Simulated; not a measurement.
**Single-point calculation, with input and output: YbSn$_{3}$**

The run: single-point calculation of YbSn$_{3}$ (Pm-3m, 4 atoms in the cell). Method and program: DFT PBEsol, scalar-relativistic, plane waves, PAW, no spin polarisation.

The structure was built on a prototype by a generator; it need not be a known phase. Figures and captions count atoms from 1; the log counts them from 0 in places.

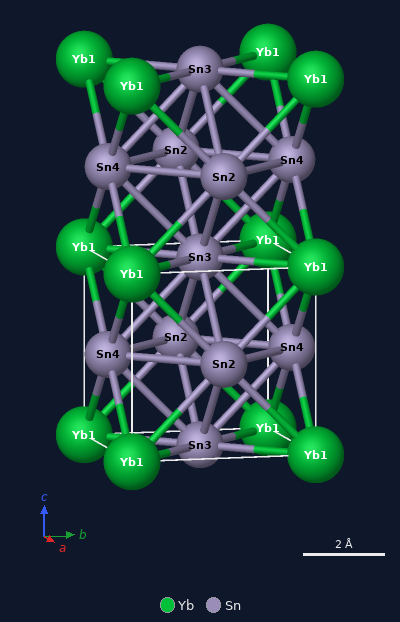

The structure (ball-and-stick view of the cell of the calculation, repeated 1 × 1 × 2, seen slightly off an axis; atoms are numbered from 1 in the order of the input). An atom can appear more than once, as a periodic image. Near neighbours in the periodic cell (some may lie outside the picture): Yb has 12 Sn at 3.32 Å; Sn has 8 Sn at 3.32 Å and 4 Yb at 3.32 Å.

Input
```yaml
crystal:
  lattice:
    - [4.69855703, 0.0, 0.0]
    - [0.0, 4.69855703, 0.0]
    - [0.0, 0.0, 4.69855703]
  atoms:
    - { symbol: Yb, position: [0.0, 0.0, 0.0] }
    - { symbol: Sn, position: [0.0, 0.5, 0.5] }
    - { symbol: Sn, position: [0.5, 0.5, 0.0] }
    - { symbol: Sn, position: [0.5, 0.0, 0.5] }
basis:
  ecutwfc: 420
kpoints:
  mp_grid: { grid: [4, 4, 4] }
hamiltonian:
  xc: pbesol
scf:
  occupations: { method: gaussian, width: 0.1 }
output:
  forces: true
  stress: true
  eigenvalues: true
```

Run on 8 threads of Arm Neoverse V2, 24 GiB of memory available, shared host.

Launch command:
```bash
dft run input.yaml --threads 8 --pin off --max-ram 14336MiB --backend cpu --events-out ev --progress --plain --runs-dir out
```

Output
```
Engine: dft, aarch64-unknown-linux-gnu
Pseudopotentials: kind: paw
Pseudopotential: Yb, paw, valence charge 24, recommended cutoff 420 eV (normal), Yb.paw
Pseudopotential: Sn, paw, valence charge 14, recommended cutoff 420 eV (normal), Sn.paw
Functional definition: PBEsol
  exchange = pbesol_x
  correlation = pbesol_c
Crystal: 4 atoms, lattice volume = 103.727 Å³
Basis set: ecut = 420 eV, 2007 PW (Γ), exchange–correlation on 64×64×64 points (8 copies of the dense FFT grid, shifted against one another)
Bands: 40, of which v1, the nominal top of the filled ones, is band 33 counted from 1 (32 counted from 0)
Symmetry: 48 space group operations
Space group: Pm-3m (ITA 221), of the structure as read, at distance tolerance 4.7e-5 Å
k-points: 10 of 64
Non-local potential: Yb, projectors of the file, l = 0: 3, l = 1: 2, l = 2: 2, l = 3: 3
Non-local potential: Sn, projectors of the file, l = 0: 2, l = 1: 2, l = 2: 2, l = 3: 2
PAW form: soft (Blöchl's): semilocal exchange-correlation on the pseudo side does not see the compensation charge
PAW frozen core: Yb, regenerated for the run's functional, and the local potential with it (the file was generated under x = pbe(κ = 0.804, μ = 0.2195149727645171), c = pbe(β = 0.06672455060314922))
PAW frozen core: Sn, regenerated for the run's functional, and the local potential with it (the file was generated under x = pbe(κ = 0.804, μ = 0.2195149727645171), c = pbe(β = 0.06672455060314922))
PAW one-centre angular grid: Yb, 590 points (default); XC on 64 Gauss nodes
PAW one-centre angular grid: Sn, 590 points (default); XC on 64 Gauss nodes
Initial density: superposition of atomic densities (neutral atoms: chi_scale 0, normalization atom), corrected by the library's trained network
Initial wavefunctions: pseudopotential atomic-orbital guess
Functional: x = pbesol(κ = 0.804, μ = 0.12345679012345678), c = pbesol(β = 0.046)
SCF iter   1: F=—  HF=-31527.722857 eV  |F-HF|=—  |Δ(HF+E_count)|=         —  Δρ=1.06e-2  dr2=1.09e-1  ethr=1.77e-3  ⟨swp⟩=7.1  Hψ=1650  notcnv=0
preconditioner: auto → Kerker (q_TF=auto, 2.530 Å⁻¹)  [metal: Δε(μ)=0.069 eV  Ē_g=15.941 eV  σ=0.100 eV  W_gap=0.35  n_scr=26 (ndim 8)  ℏωp=29.2 eV  f_vac=0.000  D(μ)=4.72/eV (n_scr^D=32)]
SCF iter   2: F=—  HF=-31527.713702 eV  |F-HF|=—  |Δ(HF+E_count)|=   9.16e-3  Δρ=5.48e-3  dr2=3.12e-2  ethr=1.66e-4  ⟨swp⟩=1.9  Hψ=558  notcnv=0  defer=2
SCF iter   3: F=—  HF=-31527.710960 eV  |F-HF|=—  |Δ(HF+E_count)|=   2.74e-3  Δρ=1.11e-3  dr2=1.68e-3  ethr=4.73e-5  ⟨swp⟩=1.4  Hψ=405  notcnv=0  defer=2
SCF iter   4: F=—  HF=-31527.710779 eV  |F-HF|=—  |Δ(HF+E_count)|=   1.82e-4  Δρ=1.96e-4  dr2=5.43e-5  ethr=2.55e-6  ⟨swp⟩=2.0  Hψ=686  notcnv=0  defer=2
SCF iter   5: F=—  HF=-31527.710807 eV  |F-HF|=—  |Δ(HF+E_count)|=   2.87e-5  Δρ=8.37e-5  dr2=9.38e-6  ethr=8.23e-8  ⟨swp⟩=2.1  Hψ=708  notcnv=0  defer=2
SCF iter   6: F=—  HF=-31527.710804 eV  |F-HF|=—  |Δ(HF+E_count)|=   3.79e-6  Δρ=2.69e-5  dr2=7.68e-7  ethr=1.42e-8  ⟨swp⟩=2.0  Hψ=714  notcnv=0  defer=2
SCF iter   7: F=-31527.710803 eV  HF=-31527.710803 eV  |F-HF|=1.99e-8  |Δ(HF+E_count)|=   4.99e-7  Δρ=4.93e-6  dr2=3.23e-8  ethr=1.52e-10  ⟨swp⟩=10.7  Hψ=2281  notcnv=0
SCF 1 converged in 7 iterations: F = -31527.710803 eV  dr2 = 3.23e-8
  greatest PAW one-centre occupation: 0.996 electrons in one spin orbital (limit 2), on the Yb atom at site 0 (counted from 0), in its partial waves of l = 0
```

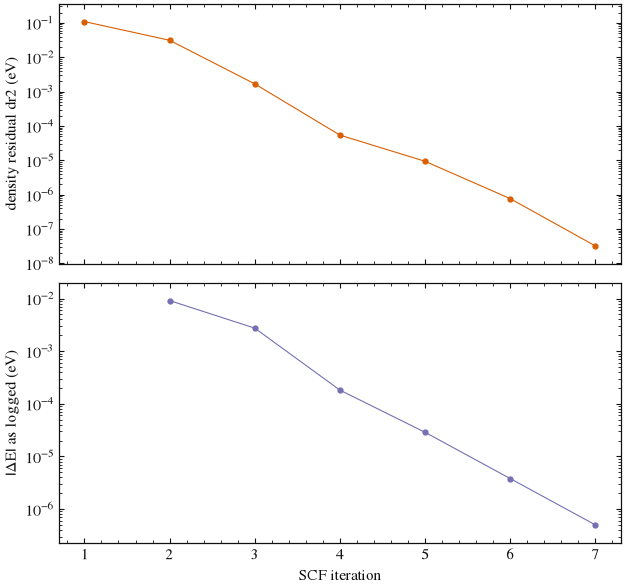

Convergence of the self-consistent field: density residual dr2 and size of the energy change against the SCF iteration. The residual falls at every step.

```
SCF converged after 7 iterations
Free energy (F): -31527.710803 eV
Harris-Foulkes:  -31527.710803 eV  (|F-HF|=1.99e-8)
Internal energy: -31527.686945 eV  (E = F + TS)
E sigma→0 (E₀):  -31527.698874 eV
Entropy (-TS):   -0.023858 eV (-5.965 meV/atom)
Fermi energy:    12.373758 eV
--- Per-component energies (eV) ---
  E_band       = -141.224241
  E_kinetic    = 920.002331
  E_local      = -8453.523841  (includes V_loc(G=0)·N_el)
  E_nonlocal   = 456.580317
  E_hartree    = 4187.411582
  E_xc         = -1302.907493
  E_vxc        = -497.502869  (∫ρ·V_xc dr)
  E_paw        = -19427.219843  (= ΣΔE_a)
  E_vpaw       = -941.595829  (= ΣTr[D̂ρ^β])
  E_aug_tail   = 0.000001  (compensation charges beyond the density's cutoff)
  E_ewald      = -7910.013713
  E_core_change = 1.983713  (= ΣΔE_core)
  E_smearing   = -0.023858  (= −TS)
  E_closure    = 0.000000  (closes the sum)
  Σ components = -31527.710803   (vs F -31527.710803, Δ=0.00e0)
--- Forces (eV/Å), atoms counted from 1 ---
  atom   1  Yb    -0.00000000     0.00000000     0.00000000
  atom   2  Sn     0.00000000     0.00000000    -0.00000000
  atom   3  Sn     0.00000000    -0.00000000     0.00000000
  atom   4  Sn    -0.00000000    -0.00000000    -0.00000000
  max |Σ_I F_I| component: 4.18e-29 eV/Å
--- Stress (GPa, compression-positive) ---
       -2.351200      -0.000000       0.000000
        0.000000      -2.351200      -0.000000
        0.000000       0.000000      -2.351200
  P = ⅓ Tr σ = -2.3512 GPa (-23.512 kbar)
--- Band table (eV; the first three rows and the last of 10) ---
  k-point 0: bands = ["-39.2388", "-11.5835", "-11.5835", "-11.5835", "-9.1129", "-9.1129", "-9.1129", "-9.1081", "-8.9867", "-8.9867", "-8.9426", "-8.9426", "-8.9426", "-8.9401", "-8.9401", "-8.8463", "-8.8463", "-8.8463", "-8.8314", "1.6117", "7.2984", "7.2984", "9.4277", "9.4277", "9.4277", "11.6964", "11.6964", "11.6964", "11.7817", "11.8476", "11.8476", "11.8476", "13.5030", "14.5992", "14.5992", "14.5992", "14.9966", "14.9966", "14.9966", "15.3939"]
  k-point 1: bands = ["-39.2387", "-11.5982", "-11.5873", "-11.5873", "-9.1085", "-9.0828", "-9.0754", "-9.0754", "-8.9830", "-8.9665", "-8.9577", "-8.9470", "-8.9394", "-8.9374", "-8.9374", "-8.8853", "-8.8853", "-8.8494", "-8.8463", "2.0622", "5.5939", "7.5551", "9.6678", "9.6678", "10.7322", "11.6084", "11.6802", "11.6802", "11.7792", "11.8300", "11.8300", "11.8482", "12.3841", "13.0627", "13.0627", "14.8646", "15.1109", "15.1955", "16.2515", "16.2515"]
  k-point 2: bands = ["-39.2386", "-11.6127", "-11.5910", "-11.5910", "-9.1038", "-9.0432", "-8.9922", "-8.9889", "-8.9889", "-8.9789", "-8.9789", "-8.9767", "-8.9517", "-8.9409", "-8.9333", "-8.9263", "-8.9263", "-8.8782", "-8.8462", "3.0375", "3.9123", "7.9078", "9.9842", "9.9842", "10.9618", "11.5861", "11.5861", "11.7502", "11.7768", "11.8006", "11.8006", "11.8474", "12.3437", "12.4528", "12.4528", "13.1877", "15.2407", "15.5704", "15.5704", "16.1265"]
  k-point 9: bands = ["-39.2383", "-11.5984", "-11.5984", "-11.5984", "-9.0549", "-9.0549", "-9.0549", "-9.0208", "-9.0208", "-9.0208", "-9.0206", "-8.9528", "-8.9528", "-8.9528", "-8.9193", "-8.9193", "-8.8466", "-8.8466", "-8.8466", "5.3016", "5.3016", "5.3016", "7.4563", "8.8846", "8.8846", "8.8846", "11.7690", "11.7690", "11.7690", "11.7957", "11.7957", "11.7957", "11.8096", "12.7100", "16.5323", "16.5323", "17.2752", "17.2752", "17.2752", "18.4505"]
```

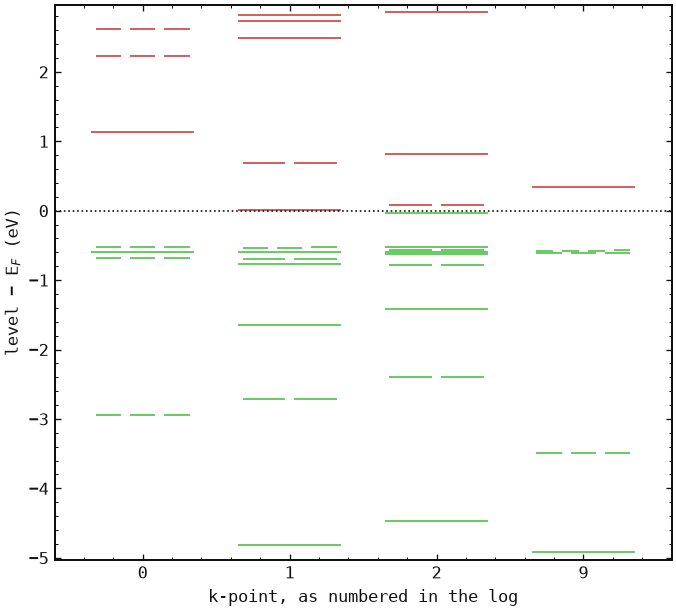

Kohn–Sham levels near the Fermi level (dotted) at the few k-points that the log prints; levels within 0.02 eV of each other stand side by side. The system is metallic on the full mesh.

Key numbers

| quantity | value |
| --- | --- |
| outcome | converged |
| space group (tolerance 0.01 Å) | Pm-3m (221) |
| electrons treated | 66 |
| free energy | −31527.7108 eV |
| Fermi energy | 12.374 eV |
| gap on the k-point mesh | none (metallic) |
| pressure | −2.35 GPa |
| largest force (length of the vector) | under 0.001 eV/Å |
| wall time | 1.2 s (CPU time 3.5 s) |
| peak memory | 0.48 GiB |
